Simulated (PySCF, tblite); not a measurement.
# C₆H₁₁BN₂: geometry, infrared bands and NMR shifts

Wanted: the infrared bands and NMR shifts of C₆H₁₁BN₂ (`C#C[C@@H]1C[C@H]1N(C)BN`), by calculation.

Programs: tblite 0.8.0 and PySCF 2.14.0, with density-fitted response routines of our own. Each step states its level of theory. These are calculated values for one molecule in the gas phase, unless marked as measured. Atoms are numbered from 0 throughout.

## (1) The starting structure

20 atoms, charge 0, multiplicity 1; geometry from: force field or distance geometry start.

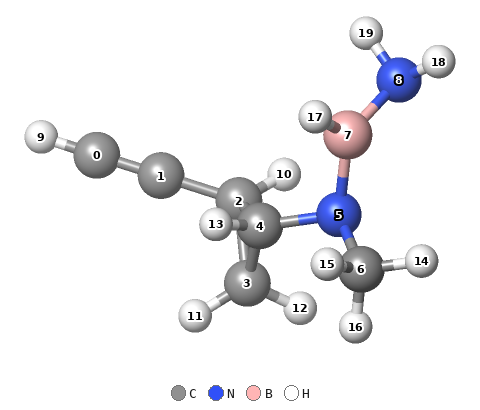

The starting geometry (carbon grey, nitrogen blue, boron pink, hydrogen white), atoms numbered.

## (2) Relaxing the molecule with GFN2-xTB

Job settings and geometry (Å):

```
{"job": {"kind": "relax", "xc": "GFN2-xTB", "basis": "xTB"}, "charge": 0, "multiplicity": 1}
C      3.469700     1.581300     0.076900
C      2.558100     0.812200     0.277400
C      1.478300    -0.140300     0.546900
C      1.427200    -1.308600    -0.424800
C      0.422600    -0.180700    -0.555700
N     -0.923300    -0.533700    -0.091100
C     -1.673400    -1.158800    -1.183200
B     -1.625300     0.755700     0.356500
N     -2.090000     0.897200     1.792900
H      4.245200     2.264600    -0.101900
H      1.121600    -0.335700     1.579500
H      2.206300    -1.332700    -1.204400
H      1.017900    -2.248000     0.040300
H      0.547700     0.475700    -1.459600
H     -2.697000    -1.431400    -0.830200
H     -1.761400    -0.488600    -2.052300
H     -1.170400    -2.098000    -1.492500
H     -1.809300     1.626900    -0.418000
H     -3.121900     1.095300     1.768400
H     -1.627900     1.758100     2.178500
```

On the command line:

```bash
$ OMP_NUM_THREADS=1 python probes_run.py task.json out
```

One launch serves the whole session: the jobs run in the order shown.

What it wrote:

```text
step      E/eV     max force
  0    -691.55612    1.801
  1    -691.78441    1.697
  2    -691.76330    5.384
  3    -691.93504    0.757
  4    -691.95269    0.328
  5    -691.97084    0.282
  6    -691.97776    0.289
  7    -691.98723    0.186
  8    -691.99137    0.151
  9    -691.99457    0.141
 10    -691.99686    0.156
 11    -691.99892    0.110
 12    -692.00068    0.116
 13    -692.00260    0.134
 14    -692.00487    0.154
 15    -692.00719    0.119
 16    -692.00913    0.098
 17    -692.01097    0.133
 18    -692.01339    0.192
 19    -692.01726    0.279
 20    -692.02447    0.389
 21    -692.03890    0.616
 22    -692.06317    0.805
 23    -692.13195    1.091
 24    -692.24109    1.296
 25    -692.33328    1.989
 26    -692.50269    1.201
 27    -692.67277    0.957
 28    -692.84640    0.902
 29    -692.87084    2.070
 30    -692.95051    0.556
 31    -692.98103    0.464
 32    -693.02331    0.495
 33    -693.05366    0.490
 34    -693.09670    0.412
 35    -693.12510    0.487
 36    -693.15387    0.504
 37    -693.18778    0.580
 38    -693.22903    0.420
 39    -693.26730    0.556
 40    -693.29648    0.375
 41    -693.32027    0.491
 42    -693.34547    0.403
 43    -693.37353    0.439
 44    -693.39732    0.328
 45    -693.41189    0.260
 46    -693.42340    0.258
 47    -693.43450    0.297
 48    -693.44700    0.338
 49    -693.46218    0.357
 50    -693.47776    0.311
 51    -693.49030    0.270
 52    -693.49879    0.268
 53    -693.51025    0.321
 54    -693.52526    0.417
 55    -693.54509    0.357
 56    -693.56694    0.335
 57    -693.59123    0.355
 58    -693.61179    0.461
 59    -693.62875    0.516
 60    -693.62670    1.328
 61    -693.65424    0.270
 62    -693.65999    0.214
 63    -693.67061    0.231
 64    -693.67526    0.192
 65    -693.68330    0.194
 66    -693.68993    0.187
 67    -693.69780    0.230
 68    -693.70396    0.249
 69    -693.70863    0.141
 70    -693.71239    0.126
 71    -693.71499    0.140
 72    -693.71813    0.134
 73    -693.72051    0.164
 74    -693.72246    0.090
 75    -693.72432    0.086
 76    -693.72630    0.137
 77    -693.72780    0.103
 78    -693.72885    0.138
 79    -693.72990    0.072
 80    -693.73125    0.097
 81    -693.73264    0.157
 82    -693.73401    0.144
 83    -693.73550    0.114
 84    -693.73703    0.106
 85    -693.73877    0.129
 86    -693.74016    0.100
 87    -693.74103    0.071
 88    -693.74165    0.086
 89    -693.74220    0.061
 90    -693.74274    0.099
 91    -693.74334    0.070
 92    -693.74413    0.060
 93    -693.74499    0.075
 94    -693.74603    0.075
 95    -693.74692    0.056
 96    -693.74751    0.058
 97    -693.74791    0.054
 98    -693.74827    0.055
 99    -693.74862    0.052
100    -693.74904    0.046
101    -693.74950    0.073
102    -693.74991    0.051
103    -693.75023    0.038
104    -693.75051    0.073
105    -693.75081    0.042
106    -693.75117    0.045
107    -693.75159    0.035
108    -693.75183    0.039
109    -693.75210    0.047
110    -693.75257    0.057
111    -693.75331    0.070
112    -693.75425    0.072
113    -693.75519    0.062
114    -693.75605    0.057
115    -693.75700    0.079
116    -693.75809    0.088
117    -693.75900    0.069
118    -693.75955    0.050
119    -693.75992    0.056
120    -693.76031    0.063
121    -693.76078    0.058
122    -693.76123    0.045
123    -693.76157    0.033
124    -693.76184    0.042
125    -693.76212    0.060
126    -693.76243    0.040
127    -693.76284    0.043
128    -693.76327    0.049
129    -693.76373    0.051
130    -693.76407    0.046
131    -693.76425    0.027
132    -693.76432    0.022
133    -693.76438    0.017
134    -693.76445    0.022
135    -693.76452    0.020
136    -693.76457    0.017
137    -693.76459    0.013
138    -693.76461    0.009
```

Hardware: 1 thread of Arm Neoverse N1, shared host.

The steps of the relaxation: (not every step is listed) (the energy doesn't fall at every step)

```tsv
step	energy from step 0 (eV)	largest force (eV/Å)
0	0.0000	1.8007
1	-0.2283	1.6967
2	-0.2072	5.3836
3	-0.3789	0.7567
4	-0.3966	0.3282
5	-0.4147	0.2818
6	-0.4216	0.2892
7	-0.4311	0.1860
8	-0.4352	0.1512
20	-0.4683	0.3894
32	-1.4672	0.4949
44	-1.8412	0.3279
56	-2.0108	0.3346
68	-2.1478	0.2493
80	-2.1751	0.0973
92	-2.1880	0.0597
104	-2.1944	0.0731
116	-2.2020	0.0879
128	-2.2072	0.0492
133	-2.2083	0.0168
134	-2.2083	0.0216
135	-2.2084	0.0195
136	-2.2085	0.0175
137	-2.2085	0.0127
138	-2.2085	0.0094
```

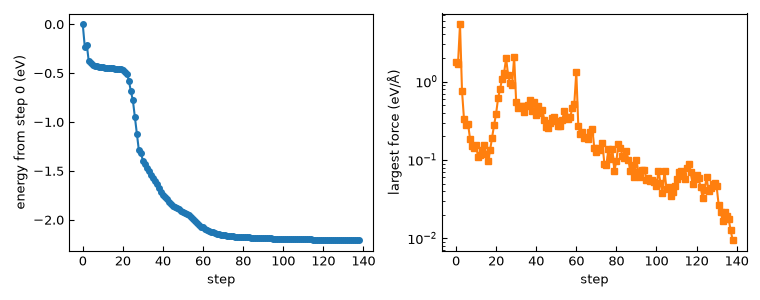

Energy and force, step by step.

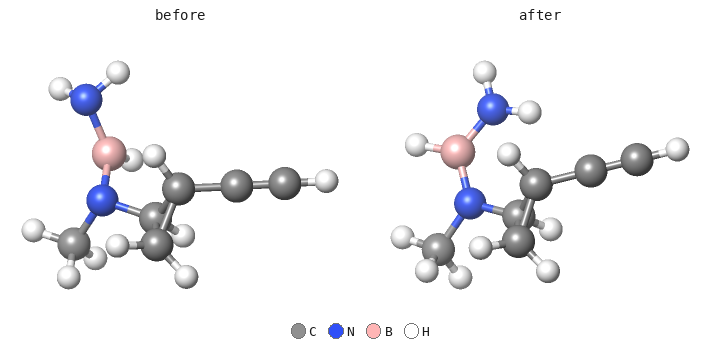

Before and after, at one scale.

Close pairs (by a distance rule), those that changed most:

```tsv
bond	before (Å)	after (Å)	change (Å)
N5–B7	1.535	1.412	-0.123
B7–N8	1.516	1.400	-0.116
N8–H18	1.051	1.003	-0.048
C3–H12	1.125	1.079	-0.046
N8–H19	1.050	1.005	-0.046
C4–N5	1.467	1.425	-0.042
C1–C2	1.465	1.427	-0.038
C4–H13	1.124	1.092	-0.032
```

The next job starts from the end point, and lists it.

## (3) Harmonic vibrations with GFN2-xTB

Job settings and geometry (Å):

```
{"job": {"kind": "ir", "xc": "GFN2-xTB", "basis": "xTB"}, "charge": 0, "multiplicity": 1}
C      3.189558     1.628236     0.634152
C      2.312634     0.811647     0.607864
C      1.246508    -0.134594     0.548917
C      1.270215    -1.245401    -0.468733
C      0.303241    -0.107012    -0.632895
N     -1.093630    -0.307219    -0.431703
C     -1.675906    -1.227563    -1.383437
B     -1.868588     0.453315     0.470975
N     -1.309364     1.477245     1.244945
H      3.964418     2.333889     0.672215
H      0.807623    -0.374803     1.509970
H      2.109434    -1.304210    -1.145480
H      0.888733    -2.203889    -0.151497
H      0.553935     0.608956    -1.418649
H     -2.742754    -1.313231    -1.196458
H     -1.528503    -0.870741    -2.409912
H     -1.223462    -2.221320    -1.304389
H     -3.012923     0.217474     0.577491
H     -1.845716     2.018728     1.897012
H     -0.350602     1.771172     1.183245
```

What it wrote:

```text
mode    cm-1     km/mol
  1      54.9      0.29
  2      91.1      0.05
  3     122.8      0.49
  4     141.6      0.13
  5     188.7      1.13
  6     196.1      0.66
  7     227.6      0.85
  8     284.8      1.63
  9     348.9      1.49
 10     406.2     17.23
 11     441.4    126.00
 12     451.5      0.88
 13     475.9      3.83
 14     507.4      6.57
 15     526.0     87.12
 16     642.7     17.58
 17     662.4     20.73
 18     751.2      7.32
 19     798.3     48.32
 20     840.6      2.80
 21     866.3      6.70
 22     932.1      0.94
 23     961.5      7.34
 24    1003.0     20.14
 25    1048.1      0.68
 26    1062.7      0.53
 27    1072.1      2.50
 28    1080.4      4.93
 29    1095.3     31.00
 30    1101.1     30.00
 31    1114.3      2.89
 32    1198.1      7.65
 33    1232.2      3.51
 34    1275.2     58.76
 35    1278.3     33.54
 36    1385.1     38.13
 37    1408.6    167.94
 38    1431.4    222.44
 39    1454.8     13.60
 40    1482.2      4.06
 41    1502.5     13.43
 42    1543.3    151.80
 43    2283.3     29.57
 44    2600.0    218.74
 45    2902.0     51.97
 46    2917.5     71.60
 47    2939.9     71.72
 48    3040.6     16.04
 49    3044.8     35.13
 50    3089.3     24.09
 51    3103.7     33.22
 52    3398.6      5.44
 53    3514.1      0.78
 54    3559.9      1.03
```

Which atoms move in the most intense modes:

```tsv
cm⁻¹	km/mol	atoms
441	126.0	H18 68 %, H19 11 %
526	87.1	H19 50 %, B7 17 %
1409	167.9	H14 23 %, H15 14 %, B7 14 %, H16 13 %
1431	222.4	B7 27 %, N5 22 %, H16 14 %, H15 14 %
1543	151.8	H19 40 %, H18 37 %, N8 16 %
2600	218.7	H17 92 %
2918	71.6	H13 91 %
2940	71.7	H16 74 %, H15 20 %
```

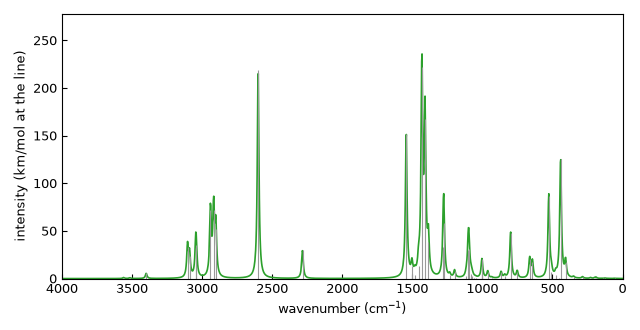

The infrared spectrum from these modes, unscaled. Lines are broadened to a width of 14 cm⁻¹ (Lorentzian).

## (4) Nuclear shieldings: PBE0/pcSseg-1

Settings changed since step 3:

```diff
@@ -1,2 +1,2 @@
-{"job": {"kind": "ir", "xc": "GFN2-xTB", "basis": "xTB"}, "charge": 0, "multiplicity": 1}
+{"job": {"kind": "nmr", "xc": "PBE0", "basis": "pcSseg-1"}, "charge": 0, "multiplicity": 1}
 C      3.189558     1.628236     0.634152
```

Level: GIAO PBE0/pcSseg-1 NMR shielding, non-relativistic, gas phase.

What it wrote:

```text
coarse grid: 16552 points
cycle   1  E = -368.9739668031  dE =  1.367e+00  |g| = 5.242e-01  |ddm| = 4.102e+00
cycle   2  E = -368.9746489441  dE = -6.821e-04  |g| = 5.483e-01  |ddm| = 1.107e+00
cycle   3  E = -369.0422697526  dE = -6.762e-02  |g| = 8.128e-02  |ddm| = 5.161e-01
cycle   4  E = -369.0434592248  dE = -1.189e-03  |g| = 3.420e-02  |ddm| = 7.782e-02
cycle   5  E = -369.0436577887  dE = -1.986e-04  |g| = 1.911e-02  |ddm| = 3.508e-02
cycle   6  E = -369.0437440764  dE = -8.629e-05  |g| = 3.275e-03  |ddm| = 1.518e-02
cycle   7  E = -369.0437463331  dE = -2.257e-06  |g| = 1.287e-03  |ddm| = 3.035e-03
final grid: 159536 points
cycle   8  E = -369.0940149819  dE = -6.818e-05  |g| = 9.931e-03  |ddm| = 6.307e-02
cycle   9  E = -369.0940054762  dE =  9.506e-06  |g| = 1.194e-02  |ddm| = 2.036e-02
cycle  10  E = -369.0940386707  dE = -3.319e-05  |g| = 1.726e-03  |ddm| = 1.123e-02
cycle  11  E = -369.0940393208  dE = -6.502e-07  |g| = 5.432e-04  |ddm| = 1.665e-03
cycle  12  E = -369.0940393794  dE = -5.860e-08  |g| = 2.427e-04  |ddm| = 5.341e-04
cycle  13  E = -369.0940393929  dE = -1.347e-08  |g| = 5.809e-05  |ddm| = 2.204e-04
cycle  14  E = -369.0940393936  dE = -6.995e-10  |g| = 1.631e-05  |ddm| = 5.948e-05
converged SCF energy = -369.0940393936

GIAO shielding tensors (ppm)
atom      isotropic    diamagn.    paramagn.     s11        s22        s33       span
  0 C      115.983     258.070    -142.087     39.766     46.968    261.216    221.450
  1 C       95.662     255.571    -159.909     -8.382      0.020    295.349    303.732
  2 C      174.113     254.322     -80.209    142.900    165.328    214.110     71.211
  3 C      168.387     254.462     -86.075    141.416    163.598    200.148     58.732
  4 C      143.850     247.727    -103.877    108.939    125.641    196.970     88.031
  5 N      178.154     324.399    -146.245    104.356    203.798    226.308    121.952
  6 C      144.755     242.717     -97.962    120.247    128.820    185.198     64.952
  7 B       76.332     197.948    -121.616     47.507     76.815    104.674     57.167
  8 N      191.839     319.649    -127.810    136.885    218.581    220.051     83.165
  9 H       30.497      34.202      -3.706     24.754     25.085     41.651     16.897
 10 H       30.086      31.537      -1.451     24.916     28.111     37.231     12.316
 11 H       30.941      31.603      -0.661     25.551     27.522     39.751     14.201
 12 H       30.865      32.230      -1.365     26.107     27.400     39.087     12.980
 13 H       29.154      32.211      -3.057     22.961     28.287     36.214     13.253
 14 H       28.725      28.648       0.077     24.174     27.056     34.946     10.772
 15 H       28.951      28.173       0.778     24.768     26.158     35.927     11.158
 16 H       29.027      29.126      -0.100     23.822     28.097     35.160     11.338
 17 H       27.689      31.629      -3.940     24.788     28.476     29.804      5.016
 18 H       28.964      30.191      -1.226     23.247     25.237     38.409     15.163
 19 H       28.854      34.551      -5.698     21.372     29.294     35.895     14.524
```

Wall time 71 s (1 thread of Arm Neoverse N1, shared host); peak memory 0.93 GiB.

Shifts follow as δ = σ(reference) − σ, with reference shieldings (ppm) from runs at the same level and on the same kind of geometry: 1H TMS 31.72, 13C TMS 186.9, 15N NH3 267.7, 11B BF3·OEt2 100.1. The references are single molecules in the gas phase, so shifts against H2O, NH3, PH3, H3PO4 or CFCl3 are not on the usual liquid scales and can be off by tens of ppm. Atoms listed in one row are averaged.

```tsv
atoms	environment	σ (ppm)	δ (ppm)	δ scaled to CDCl3
C1	alkyne carbon	95.7	91.3	87.2
C0	terminal alkyne carbon	116.0	70.9	67.3
C4	three-membered-ring carbon	143.9	43.1	40.1
C6	methyl carbon bonded to N	144.8	42.2	39.2
C3	three-membered-ring carbon	168.4	18.5	16.2
C2	three-membered-ring carbon	174.1	12.8	10.6
H17	hydrogen on a boron bonded to 2 N	27.69	4.03	–
H14, H15, H16	hydrogen on a methyl carbon bonded to N	28.90	2.82	2.76
H18, H19	hydrogen on a nitrogen bonded to B	28.91	2.81	–
H13	hydrogen on a three-membered-ring carbon	29.15	2.56	2.52
H10	hydrogen on a three-membered-ring carbon	30.09	1.63	1.64
H9	hydrogen on a terminal alkyne carbon	30.50	1.22	1.26
H12	hydrogen on a three-membered-ring carbon	30.86	0.85	0.91
H11	hydrogen on a three-membered-ring carbon	30.94	0.78	0.84
N5	nitrogen bonded to 2 C, B	178.2	89.6	–
N8	nitrogen bonded to B, 2 H	191.8	75.9	–
B7	boron bonded to 2 N, H	76.3	23.7	–
```

The scaled column applies a straight-line fit of computed shieldings to shifts measured in CDCl3 (root-mean-square error 0.16 ppm for H, 1.9 ppm for C).

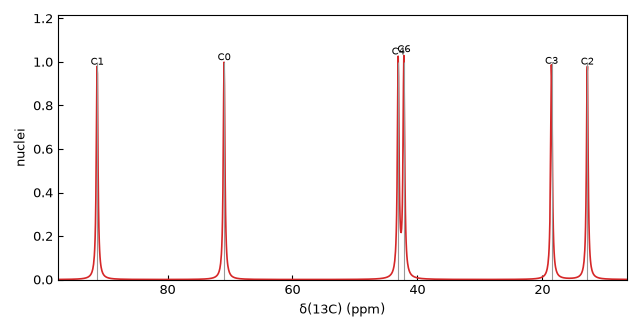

13C lines at the computed shifts, without couplings. Lines are broadened to a width of 0.31 ppm (Lorentzian).

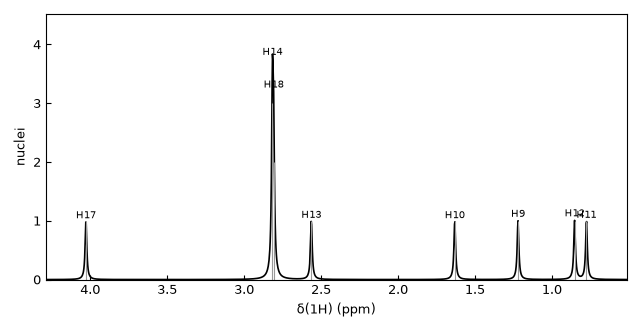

1H lines at the computed shifts, without couplings. Lines are broadened to a width of 0.01 ppm (Lorentzian).

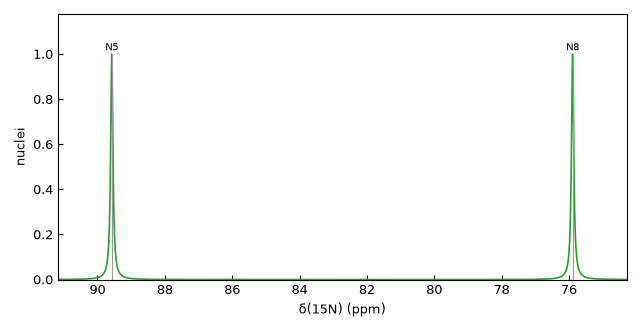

15N lines at the computed shifts, without couplings. Lines are broadened to a width of 0.08 ppm (Lorentzian).

Charges from the same density, by scheme (e):

```tsv
atoms	Mulliken	IAO	Hirshfeld	ESP fit
C0	-0.38	-0.26	-0.13	-0.45
C1	0.33	-0.03	-0.04	-0.03
C2	-0.32	-0.16	-0.03	0.06
C3	-0.10	-0.29	-0.08	-0.48
C4	0.01	-0.02	0.02	0.08
N5	-0.63	-0.27	-0.12	-0.11
C6	-0.05	-0.29	-0.06	-0.39
B7	0.34	0.12	0.12	0.30
N8	-0.48	-0.58	-0.26	-0.94
```

IAO charges:

C0 -0.26; C1 -0.03; C2 -0.16; C3 -0.29; C4 -0.02; N5 -0.27; C6 -0.29; B7 0.12; N8 -0.58; H9 0.20; H10 0.18; H11 0.16; H12 0.16; H13 0.14; H14 0.15; H15 0.13; H16 0.13; H17 -0.01; H18 0.27; H19 0.26

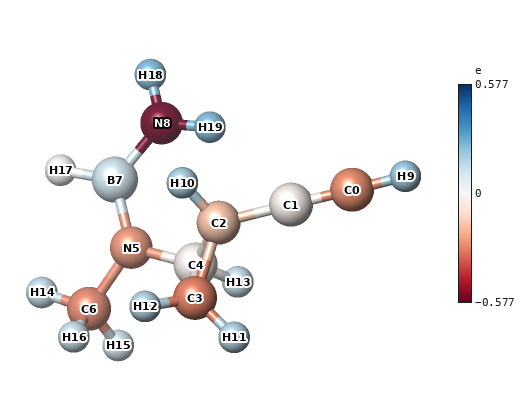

IAO charges, as colours on the atoms.

Mayer bond orders: C0–C1 2.46, C1–C2 1.06, C2–C3 0.93, C3–C4 0.97, C4–N5 0.96, N5–C6 0.97, N5–B7 1.14, B7–N8 1.27, C4–C2 0.89.

Ring of atoms C2, C3, C4: NICS(0) -42.3, NICS(1) -8.7, NICS(1)zz -20.2 ppm (means of both faces).

In rings of three or four atoms NICS is ruled by the nearby σ bonds, so it says little on aromaticity.

## (5) Results

| quantity | value |
| --- | --- |
| strongest single infrared mode (GFN2-xTB) | 1431 cm⁻¹, 222 km/mol |
| zero-point energy (GFN2-xTB) | 101.6 kcal/mol |
| 13C shifts against TMS (PBE0/pcSseg-1) | 91.3, 70.9, 43.1, 42.2, 18.5, 12.8 ppm |
| 1H shifts against TMS (PBE0/pcSseg-1, means over atoms taken as alike) | 4.03, 2.82, 2.81, 2.56, 1.63, 1.22, 0.85, 0.78 ppm |
| 15N shifts against NH3 (PBE0/pcSseg-1) | 89.6, 75.9 ppm |
| 11B shifts against BF3·OEt2 (PBE0/pcSseg-1) | 23.7 ppm |

**Reading.** The optimisation took 138 steps and gained 2.208 eV; among the close pairs (by a distance rule), N5–B7 changed most, from 1.535 to 1.412 Å. No mode is imaginary among the 54: a minimum at this level. The strongest single mode, at 1431 cm⁻¹, is carried by B7, N5, H16, H15. Unscaled tight-binding wavenumbers are off by several per cent, some by more. Its intensities can rank the bands wrongly. At PBE0/pcSseg-1: The largest span, 304 ppm, is at C1, where the paramagnetic term is -160 ppm.
